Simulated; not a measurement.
**WS2: the cell at several levels of theory**

Cell and atoms of a WS2 bilayer, stacking AA' are relaxed in turn with PBE-D3(BJ), r2SCAN+rVV10 and PBE-D4. This is a trial cell built on a prototype, not taken from a measured structure, and it needn't be the compound's ground state.

Code: an electronic-structure code. PAW datasets, plane waves, zero pressure. The cell comes from a prototype generator: it can be a known phase or a hypothetical one. Spin polarisation is off.

## Step 1: The cell

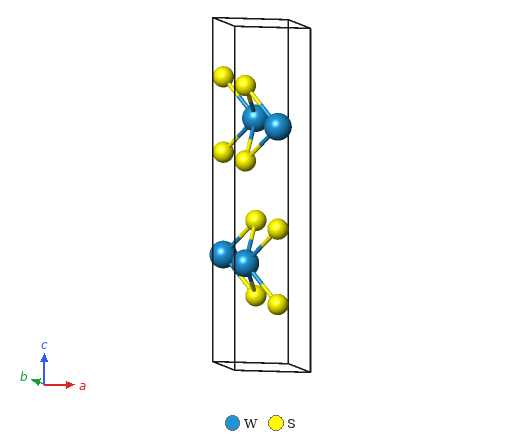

The structure, slightly off an axis: tungsten blue, sulfur yellow. 1×2×1 cells are drawn. The vacuum above and below the sheet is cut short.

As a file:

```
CELL_PARAMETERS angstrom
3.60136 0.00000 0.00000
-1.80068 3.11887 0.00000
0.00000 0.00000 28.00000
ATOMIC_POSITIONS crystal
W 0.33333 0.66667 0.38333
S 0.66667 0.33333 0.44612
S 0.66667 0.33333 0.32053
W 0.66667 0.33333 0.61667
S 0.33333 0.66667 0.67947
S 0.33333 0.66667 0.55388
```
The sheet repeats along a and b alone.

## Step 2: Relaxing with PBE-D3(BJ)

The input, input.yaml:

```yaml
crystal:
  lattice:
    - [3.60135678, 0.0, 0.0]
    - [-1.80067839, 3.1188664596, 0.0]
    - [0.0, 0.0, 28.0]
  atoms:
    - { symbol: W, position: [0.3333333333, 0.6666666667, 0.3833252614] }
    - { symbol: S, position: [0.6666666667, 0.3333333333, 0.4461160714] }
    - { symbol: S, position: [0.6666666667, 0.3333333333, 0.3205344514] }
    - { symbol: W, position: [0.6666666667, 0.3333333333, 0.6166747386] }
    - { symbol: S, position: [0.3333333333, 0.6666666667, 0.6794655486] }
    - { symbol: S, position: [0.3333333333, 0.6666666667, 0.5538839286] }
  periodic: [true, true, false]
kpoints:
  mp_grid: { grid: [12, 12, 1] }
hamiltonian:
  xc: pbe
  dispersion: d3bj
scf:
  occupations: { method: fermi_dirac, width: 0.02 }
relax:
  f_tol: 0.005
  cell: {}
```

On the command line:

```
$ dft run input.yaml --threads 4 --pin off --max-ram 5529MiB --backend cpu --events-out ev --progress --plain --runs-dir out
```

Standard output:

```text
Warning: crystal.periodic: the lattice vector that does not repeat stood 0.000° off the slab's normal, 28.000 Å along it as the deck builds it. The run solves the slab on a vector along the normal, 43.900 Å long, with every atom where it was (on the deck's vector they left 17.95 Å outside them, and the widest stretch free of ions among them is 3.02 Å). A fractional position that the run reports is one of the run's cell, which starts as this one, and not of the deck's: it goes into a deck with that cell's vectors. The slab on that cell runs as it stands in a deck that lists each atom with its symbol and moment, types crystal.periodic and leaves out crystal.checkpoint, crystal.saddle_side, crystal.structure_sha256, crystal.space_group, crystal.setting, crystal.reduce_to_primitive, crystal.supercell, crystal.defects and each atom's wyckoff. Where those keys changed the vectors of the plane, lay the indices of each lattice_plane and lattice_line anew on these rows. Along the normal they count this vector already. An outside_sphere can name other atoms there (type this run's as sites). In the order of the run's atom list the slab is: crystal.lattice: [[3.60135678, 0.0, 0.0], [-1.80067839, 3.1188664596, 0.0], [0.0, -0.0, 43.9001414432]]; position: [0.3333333332999999, 0.6666666667, 0.2444891284254057]; position: [0.6666666667, 0.3333333333, 0.2845378075913889]; position: [0.6666666667, 0.3333333333, 0.20444044925942248]; position: [0.6666666667, 0.3333333333, 0.3933220284299241]; position: [0.3333333332999999, 0.6666666667, 0.43337070759590735]; position: [0.3333333332999999, 0.6666666667, 0.35327334926394094];
Warning: RAYON_NUM_THREADS=4 ignored (pool sized by the plan → 4); use --threads N
crystal.periodic: the lattice vector that does not repeat stood 0.000° off the slab's normal, 28.000 Å along it as the deck builds it. The run solves the slab on a vector along the normal, 43.900 Å long, with every atom where it was (on the deck's vector they left 17.95 Å outside them, and the widest stretch free of ions among them is 3.02 Å). A fractional position that the run reports is one of the run's cell, which starts as this one, and not of the deck's: it goes into a deck with that cell's vectors. The slab on that cell runs as it stands in a deck that lists each atom with its symbol and moment, types crystal.periodic and leaves out crystal.checkpoint, crystal.saddle_side, crystal.structure_sha256, crystal.space_group, crystal.setting, crystal.reduce_to_primitive, crystal.supercell, crystal.defects and each atom's wyckoff. Where those keys changed the vectors of the plane, lay the indices of each lattice_plane and lattice_line anew on these rows. Along the normal they count this vector already. An outside_sphere can name other atoms there (type this run's as sites). In the order of the run's atom list the slab is: crystal.lattice: [[3.60135678, 0.0, 0.0], [-1.80067839, 3.1188664596, 0.0], [0.0, -0.0, 43.9001414432]]; position: [0.3333333332999999, 0.6666666667, 0.2444891284254057]; position: [0.6666666667, 0.3333333333, 0.2845378075913889]; position: [0.6666666667, 0.3333333333, 0.20444044925942248]; position: [0.6666666667, 0.3333333333, 0.3933220284299241]; position: [0.3333333332999999, 0.6666666667, 0.43337070759590735]; position: [0.3333333332999999, 0.6666666667, 0.35327334926394094];
Engine: dft, aarch64-unknown-linux-gnu
Pseudopotentials: kind: paw
Pseudopotential: W, paw, valence charge 14, recommended cutoff 420 eV (normal), W.paw
Pseudopotential: S, paw, valence charge 6, recommended cutoff 420 eV (normal), S.paw
Functional definition: PBE
  parameter kappa = 0.804
  parameter beta = 0.06672455060314922
  exchange = pbe_x(kappa = kappa, mu = beta*pi^2/3)
  correlation = pbe_c(beta = beta)
Crystal: 6 atoms, lattice volume = 493.093 Å³
Basis set: ecut = 420 eV, 9483 PW (Γ), exchange–correlation on 50×50×600 points (8 copies of the dense FFT grid, shifted against one another)
Bands: 32, of which v1, the nominal top of the filled ones, is band 26 counted from 1 (25 counted from 0)
Symmetry: 12 space group operations
Space group: P-3m1 (ITA 164), of the structure as read, at distance tolerance 7.9e-5 Å
k-points: 19 of 144
Non-local potential: W, projectors of the file, l = 0: 3, l = 1: 2, l = 2: 2, l = 3: 1
Non-local potential: S, projectors of the file, l = 0: 2, l = 1: 2, l = 2: 2
PAW form: soft (Blöchl's): semilocal exchange-correlation on the pseudo side does not see the compensation charge
PAW one-centre angular grid: W, 590 points (default); XC on 64 Gauss nodes
PAW one-centre angular grid: S, 110 points (default); XC on 64 Gauss nodes
Initial density: superposition of atomic densities (neutral atoms: chi_scale 0, normalization atom), corrected by the library's trained network
Initial wavefunctions: pseudopotential atomic-orbital guess
Functional: x = pbe(κ = 0.804, μ = 0.2195149727645171), c = pbe(β = 0.06672455060314922)
SCF iter   1: F=—  HF=-24379.618119 eV  |F-HF|=—  |Δ(HF+E_count)|=         —  Δρ=3.37e-3  dr2=1.39e-1  ethr=1.77e-3  ⟨swp⟩=11.1  Hψ=3809  notcnv=0
preconditioner: auto → Resta (q_TF=auto, 1.875 Å⁻¹)  ε∞=3.6  [insulator: Δε(μ)=0.821 eV  Ē_g=6.281 eV  σ=0.020 eV  W_gap=1.00  n_scr=26 (ndim 8)  ℏωp=10.0 eV  f_vac=0.690  D(μ)=0.00/eV (n_scr^D=0)  ε∞_Penn≈3.6  vacuum switching on, ρ_ref=2.9e-3 e/Å³]
SCF iter   2: F=—  HF=-24379.634348 eV  |F-HF|=—  |Δ(HF+E_count)|=   1.62e-2  Δρ=3.37e-3  dr2=1.63e-1  ethr=2.68e-4  ⟨swp⟩=3.9  Hψ=1371  notcnv=0  defer=24
SCF iter   3: F=—  HF=-24379.615698 eV  |F-HF|=—  |Δ(HF+E_count)|=   1.87e-2  Δρ=1.11e-3  dr2=2.72e-3  ethr=2.68e-4  ⟨swp⟩=2.4  Hψ=908  notcnv=0  defer=24
SCF iter   4: F=—  HF=-24379.620412 eV  |F-HF|=—  |Δ(HF+E_count)|=   4.71e-3  Δρ=3.28e-4  dr2=1.95e-3  ethr=5.23e-6  ⟨swp⟩=3.2  Hψ=1457  notcnv=0  defer=24
SCF iter   5: F=—  HF=-24379.620247 eV  |F-HF|=—  |Δ(HF+E_count)|=   1.65e-4  Δρ=1.53e-4  dr2=4.75e-4  ethr=3.75e-6  ⟨swp⟩=2.6  Hψ=946  notcnv=0  defer=24
SCF iter   6: F=—  HF=-24379.620213 eV  |F-HF|=—  |Δ(HF+E_count)|=   3.33e-5  Δρ=8.04e-5  dr2=8.55e-5  ethr=9.14e-7  ⟨swp⟩=2.8  Hψ=1025  notcnv=0  defer=24
SCF iter   7: F=—  HF=-24379.620267 eV  |F-HF|=—  |Δ(HF+E_count)|=   5.41e-5  Δρ=2.20e-5  dr2=5.35e-6  ethr=1.65e-7  ⟨swp⟩=2.8  Hψ=1012  notcnv=0  defer=24
SCF iter   8: F=—  HF=-24379.620267 eV  |F-HF|=—  |Δ(HF+E_count)|=   5.29e-7  Δρ=4.61e-6  dr2=2.50e-7  ethr=1.03e-8  ⟨swp⟩=3.2  Hψ=1192  notcnv=0  defer=24
SCF iter   9: F=-24379.620267 eV  HF=-24379.620267 eV  |F-HF|=2.35e-8  |Δ(HF+E_count)|=   1.39e-8  Δρ=1.50e-6  dr2=3.85e-8  ethr=1.92e-10  ⟨swp⟩=6.6  Hψ=2817  notcnv=0
WARN: dispersion: an atom stands within reach of a switch of its C6 between two reference coordination numbers of its element: through that C6 alone, e_disp changes by 0.025 eV or more while the distances to its neighbours run over a stretch of 0.05 Å that contains this geometry (sites counted from 0 in the run's list of atoms or, in a supercell that it derives, in that cell's: here a list of 6) — site 0 (W): coordination number 6.224 (about 5.76 to 6.68 with every neighbour 0.05 Å farther or nearer), switch near 6.422 between the references 1.929 (weight 1.00) and 10.915 (weight 0.00), e_disp changing by some 0.10 eV; site 3 (W): coordination number 6.224 (about 5.76 to 6.68 with every neighbour 0.05 Å farther or nearer), switch near 6.422 between the references 1.929 (weight 1.00) and 10.915 (weight 0.00), e_disp changing by some 0.10 eV; some 0.21 eV in sum. This is how the published method behaves, and the energy and the forces stay consistent. Where you compare this geometry's total energy with another's, compare their components.e_disp too, and, where the geometries are yours to choose, keep both on one side of the switch, which a site's coordination number tells: a relaxation that ends in reach of it can search the other side under relax.adjacent_minimum: search, except where no move that the cell, the constraints and the symmetry allow carries the atom there
SCF 1 converged in 9 iterations: F = -24379.620267 eV  dr2 = 3.85e-8
relax step   1: F+E_penalty+E_count = -24379.62026681 eV  Δ(F+E_penalty+E_count) = +0.000e0 eV  max|allowed force component| = 3.634e0 eV/Å  Δτ_max = 0.0000 Å  P = -36.391 N/m  Ω = 493.093 Å³  fix = [c, alpha, beta]  reactions: c -0.000 N/m  (9 SCF iters, dr2 threshold 1.00e-7 eV, accepted)
[... from here on, the SCF cycles and remarks between the steps are left out ...]
relax step   2: F+E_penalty+E_count = -24382.54625560 eV  Δ(F+E_penalty+E_count) = -2.926e0 eV  max|allowed force component| = 1.568e0 eV/Å  Δτ_max = 0.1930 Å  P = -30.909 N/m  Ω = 470.873 Å³  energy of the carried Pulay correction = +5.588e-4 eV  fix = [c, alpha, beta]  reactions: c -0.000 N/m  (8 SCF iters, dr2 threshold 6.00e-7 eV, accepted)
relax step   3: F+E_penalty+E_count = -24384.30215748 eV  Δ(F+E_penalty+E_count) = -1.756e0 eV  max|allowed force component| = 7.061e-1 eV/Å  Δτ_max = 0.0919 Å  P = -15.178 N/m  Ω = 425.057 Å³  energy of the carried Pulay correction = +1.797e-3 eV  fix = [c, alpha, beta]  reactions: c -0.000 N/m  (8 SCF iters, dr2 threshold 6.00e-7 eV, accepted)
relax step   4: F+E_penalty+E_count = -24384.97611452 eV  Δ(F+E_penalty+E_count) = -6.740e-1 eV  max|allowed force component| = 4.607e-2 eV/Å  Δτ_max = 0.1148 Å  P = -1.494 N/m  Ω = 381.691 Å³  energy of the carried Pulay correction = +3.088e-3 eV  fix = [c, alpha, beta]  reactions: c -0.000 N/m  (8 SCF iters, dr2 threshold 6.00e-7 eV, accepted)
relax step   5: F+E_penalty+E_count = -24385.00649177 eV  Δ(F+E_penalty+E_count) = -3.038e-2 eV  max|allowed force component| = 2.811e-2 eV/Å  Δτ_max = 0.1917 Å  P = +0.380 N/m  Ω = 377.954 Å³  energy of the carried Pulay correction = +3.206e-3 eV  fix = [c, alpha, beta]  reactions: c +0.000 N/m  (9 SCF iters, dr2 threshold 6.00e-7 eV, accepted)
relax step   6: F+E_penalty+E_count = -24385.00678941 eV  Δ(F+E_penalty+E_count) = -2.976e-4 eV  max|allowed force component| = 5.736e-3 eV/Å  Δτ_max = 0.0058 Å  P = -0.106 N/m  Ω = 379.088 Å³  energy of the carried Pulay correction = +3.170e-3 eV  fix = [c, alpha, beta]  reactions: c -0.000 N/m  (6 SCF iters, dr2 threshold 8.99e-8 eV, accepted)
relax step   7: F+E_penalty+E_count = -24385.00676875 eV  Δ(F+E_penalty+E_count) = +2.066e-5 eV  max|allowed force component| = 2.246e-2 eV/Å  Δτ_max = 0.0047 Å  P = +0.107 N/m  Ω = 378.835 Å³  energy of the carried Pulay correction = +3.178e-3 eV  fix = [c, alpha, beta]  (8 SCF iters, dr2 threshold 6.98e-9 eV, rejected (line search))
relax step   8: F+E_penalty+E_count = -24385.00681296 eV  Δ(F+E_penalty+E_count) = -2.354e-5 eV  max|allowed force component| = 6.197e-4 eV/Å  Δτ_max = 0.0024 Å  P = -0.007 N/m  Ω = 378.908 Å³  energy of the carried Pulay correction = +3.176e-3 eV  fix = [c, alpha, beta]  reactions: c -0.000 N/m  (9 SCF iters, accepted)
relax step   9: F+E_penalty+E_count = -24385.00404551 eV  Δ(F+E_penalty+E_count) = +2.767e-3 eV  max|allowed force component| = 7.222e-4 eV/Å  Δτ_max = 0.0000 Å  P = -0.013 N/m  Ω = 378.908 Å³  fix = [c, alpha, beta]  reactions: c -0.000 N/m  stress off target by 1.31e-2 N/m on what of the cell is left free  SCF on the basis re-selected at this cell (its energy is not comparable with the rows above)  (7 SCF iters)
basis re-selected at this cell: Δ(F+E_penalty+E_count) = +2.767e-3 eV, ΔP = -0.006 N/m vs the last step (what re-selecting the basis moved, of the pressure what is left beyond the Pulay correction that the steps carried, after the strain that the cell walked since its last selection, with what the two solves' SCF thresholds leave and, on support functions, any second-order correction that the steps lacked; it is no measure of the basis error at this ecutwfc). The dense FFT grid was sized anew with the basis: this SCF ran on 24×24×300 points, the steps before it on 25×25×300, so part of this shift can come from that change (see relax.cell in the input reference). This SCF's stress stands 1.31e-2 N/m from its target on what of the cell is left free (relax.cell.stress_2d_tol is 5.00e-2 N/m) and its largest allowed force component is 7.22e-4 eV/Å (relax.f_tol is 5.00e-3 eV/Å): within both
SCF converged after 7 iterations
Free energy (F): -24385.004046 eV
Harris-Foulkes:  -24385.004046 eV  (|F-HF|=2.91e-11)
Internal energy: -24385.004046 eV  (E = F + TS)
E sigma→0 (E₀):  -24385.004046 eV
Fermi energy:    -4.608787 eV
--- Per-component energies (eV) ---
  E_band       = -1244.910735
  E_kinetic    = 1333.553792
  E_local      = -207629.204739  (includes V_loc(G=0)·N_el)
  E_nonlocal   = 114.698015
  E_hartree    = 103018.433337
  E_xc         = -924.716782
  E_vxc        = -830.602677  (∫ρ·V_xc dr)
  E_paw        = -19526.292650  (= ΣΔE_a)
  E_vpaw       = -270.221625  (= ΣTr[D̂ρ^β])
  E_aug_tail   = -0.000124  (compensation charges beyond the density's cutoff)
  E_ewald      = 99230.741202
  E_disp       = -2.216097  (pairwise vdW)
  E_smearing   = -0.000000  (= −TS)
  E_closure    = 0.000000  (closes the sum)
  Σ components = -24385.004046   (vs F -24385.004046, Δ=0.00e0)
--- Forces (eV/Å), atoms counted from 1 ---
  atom   1  W      0.00000000     0.00000000    -0.00051431
  atom   2  S      0.00000000    -0.00000000     0.00072215
  atom   3  S      0.00000000    -0.00000000     0.00014590
  atom   4  W     -0.00000000    -0.00000000     0.00051431
  atom   5  S     -0.00000000     0.00000000    -0.00014590
  atom   6  S      0.00000000     0.00000000    -0.00072215
  max |Σ_I F_I| component: 6.94e-18 eV/Å
--- 2D stress c σ (N/m, compression-positive) ---
       -0.013053       0.000000      -0.000000
       -0.000000      -0.013053      -0.000000
       -0.000000      -0.000000      -0.000000
  P = ½ c Tr σ = -0.0131 N/m
--- Relaxed structure (8 steps of the walk, 7 accepted, 1 SCFs on fresh bases) ---
  F+E_penalty+E_count = -24385.00404551 eV   max|allowed force component| = 7.222e-4 eV/Å   (the final SCF, on the basis selected at the relaxed cell)
  cell:  # Å, volume = 378.9079 Å³
    - [3.1569563805759646, 9.357352349978923e-33, -2.3967441180424913e-80]
    - [-1.5784781902879823, 2.7340044242181594, -2.6712048901751547e-80]
    - [-2.9216046121578466e-79, -5.446689609712754e-79, 43.9001414432]
  atoms:
    - { symbol: W, position: [0.33333333333333337, 0.6666666666666669, 0.24961057979978302] }
    - { symbol: S, position: [0.6666666666666666, 0.3333333333333334, 0.2854770143678871] }
    - { symbol: S, position: [0.6666666666666666, 0.3333333333333334, 0.21370094310394175] }
    - { symbol: W, position: [0.6666666666666666, 0.3333333333333334, 0.3882005770555468] }
    - { symbol: S, position: [0.33333333333333337, 0.6666666666666669, 0.42411021375138813] }
    - { symbol: S, position: [0.33333333333333337, 0.6666666666666669, 0.35233414248744277] }
```

Wall time 38 s (4 threads of Arm Neoverse V2, shared host); peak memory 0.95 GiB.

The steps:

```
step  energy change (meV/atom)  largest force (eV/Å)  area (Å²/atom)
   1                       0.0                3.6344           1.872
   2                    -487.7                1.5681           1.788
   3                    -780.3                0.7061           1.614
   4                    -892.6                0.0461           1.449
   5                    -897.7                0.0281           1.435
   6                    -897.8                0.0057           1.439
  7*                    -897.8                0.0225           1.438
   8                    -897.8                0.0006           1.439
   9                    -897.3                0.0007           1.439
```

A star marks a trial step that the optimiser took back.

The table lists every geometry solved, with passes on a fresh basis, whose energies don't compare exactly with the rows above.

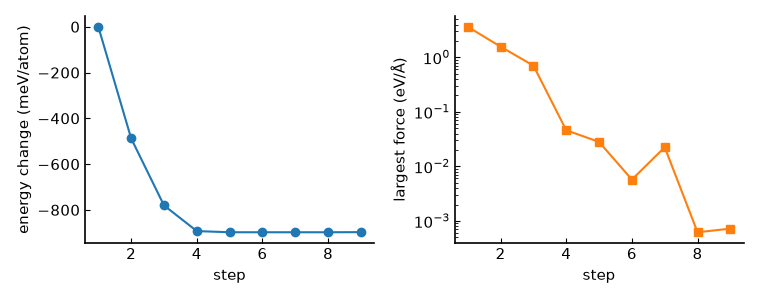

Energy (left) and largest force (right) by step.

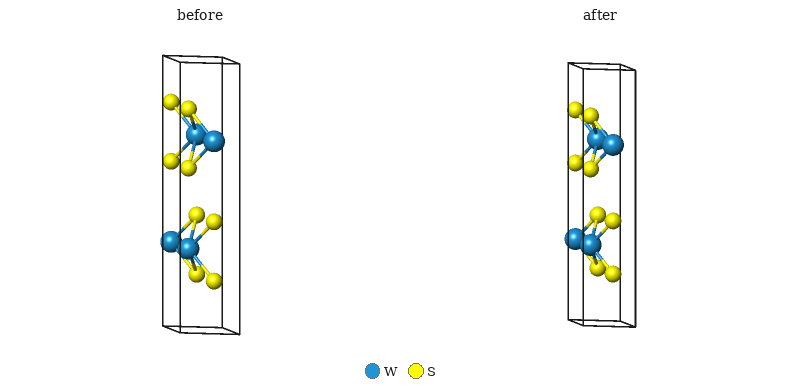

Before and after, at one scale.

```
                       before  after    change
                a (Å)   3.601  3.157  -12.34 %
       area (Å²/atom)   1.872  1.439  -23.16 %
shortest distance (Å)   2.723  2.409  -11.54 %
        thickness (Å)  10.050  9.237  -0.813 Å
```

(Continued in part 2 of 2.)
